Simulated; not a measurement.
# Molecular dynamics, with input and output: C2H5NOSSi

- system: C2H5NOSSi
- method: RKS r2SCAN, rpa/def2-SVP

The geometry comes from this level: PBE0-D4/def2-TZVP.

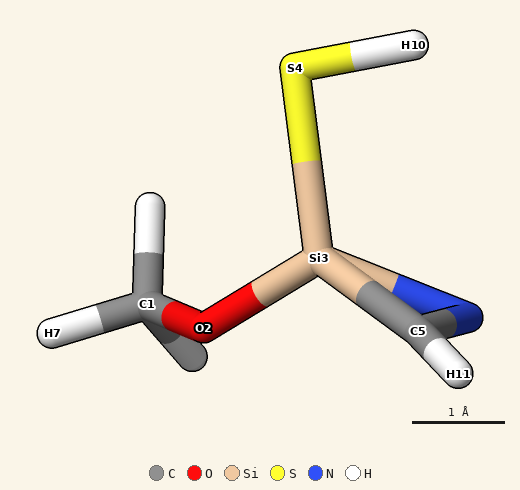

*The starting structure (stick view, seen at a tilt; atoms are numbered from 1 in the order of the input).*

The input
```yaml
crystal:
  periodic: [false, false, false]
  atoms:
    - {symbol: C, position_ang: [-0.352498, -0.589243, 1.923462]}
    - {symbol: O, position_ang: [-0.052922, -0.946431, 0.587429]}
    - {symbol: Si, position_ang: [0.222717, 0.036985, -0.665730]}
    - {symbol: S, position_ang: [1.527694, 1.582550, -0.056538]}
    - {symbol: C, position_ang: [-0.109950, -0.447701, -2.315031]}
    - {symbol: N, position_ang: [-0.995756, 0.394257, -1.878900]}
    - {symbol: H, position_ang: [-0.007103, -1.394092, 2.573026]}
    - {symbol: H, position_ang: [-1.431926, -0.470243, 2.046076]}
    - {symbol: H, position_ang: [0.142530, 0.340988, 2.216799]}
    - {symbol: H, position_ang: [1.199711, 2.352036, -1.108108]}
    - {symbol: H, position_ang: [-0.077195, -0.915907, -3.301886]}
basis:
  gaussian: {orbitals: def2-SVP}
hamiltonian: {xc: {name: r2SCAN}}
correlation: {method: rpa}
md: {timestep: 2 fs, n_steps: 30, ensemble: nvt_nose_hoover, temperature: 1000, initial_velocities: maxwell_boltzmann, seed: 197}
```

Run on 4 threads of Arm Neoverse V1, 23 GiB of memory available, shared host.

Run as:
```bash
dft run in.yaml --threads 4 --pin off --events-out ev --progress --plain --max-ram 10444MiB
```

Log
```
Error: forces are implemented only for Hartree–Fock and Kohn–Sham states of molecules, for MP2, coupled cluster and FCI on these and for active spaces without a correction or with SC-NEVPT2: ask for no forces
```

What the run reported

- outcome: refused by the program

What went wrong

The program refused the input: “forces are implemented only for Hartree–Fock and Kohn–Sham states of molecules, for MP2, coupled cluster and FCI on these and for active spaces without a correction or with SC-NEVPT2: ask for no forces”

Time and hardware: the run behind this (11 atoms in its input) lasted 0.05 s of wall time on 4 threads of Arm Neoverse V1. The machine was shared, so the time is rough. The program was a development build.
